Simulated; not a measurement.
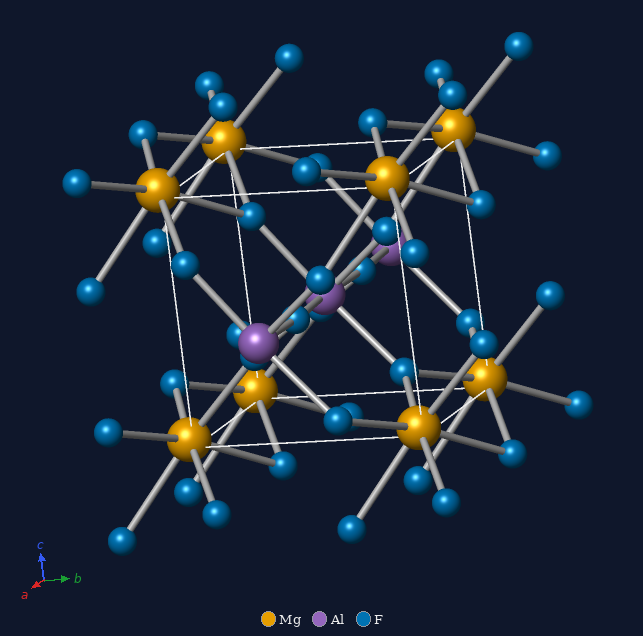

Shown here is a ball-and-stick view of the crystal, taken slightly off an axis. The frame is the cell (the run's own, in a reduced setting); atoms at its boundary are shown with their periodic copies. Bonded neighbours in the next cells are drawn too.

```xyz
7
Lattice="0.0846 -0.0490 3.6712 -3.6493 2.9875 1.7065 -3.6898 -3.0846 1.7912" Properties=species:S:1:pos:R:3 pbc="T T T"
Mg   -3.5915    2.7787    5.3121
Al   -3.5566   -0.0764    3.5028
F    -1.9821   -0.2710    3.8642
F    -5.3024    0.0432    3.8206
F    -3.5480   -0.0481    5.3259
F    -3.7538   -1.9014    3.6098
F    -3.5526    1.8459    3.6925
```

Electronic-structure method: DFT, PAW plane waves, r2SCAN. Parameters: an energy cutoff of 500 eV, k-points about 0.34 Å⁻¹ apart, Fermi-Dirac smearing of 0.1 eV, no spin polarisation.

### List the Bader charges.

Mg +1.82 e; Al +2.64 e; F -0.89 e.

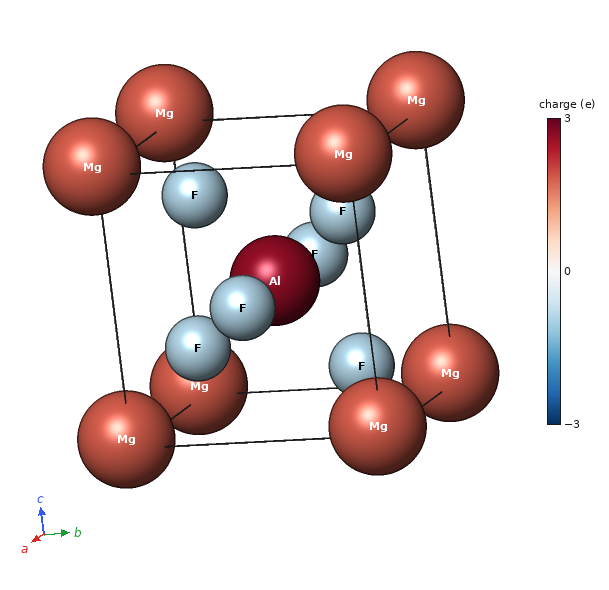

The atoms coloured by those charges.

The geometry is that of a known structure type with the cell strained and the atoms shaken on purpose, without relaxation. The program was used for an electronic-structure calculation on it.

At this level of theory the cell isn't at rest (force components up to 4.6 eV/Å), so its distances can differ from those at equilibrium, the more so the softer the solid.

The run behind this (7 atoms in its input) needed 39 s of wall time on 2 threads (processor not recorded). The program was a development build.
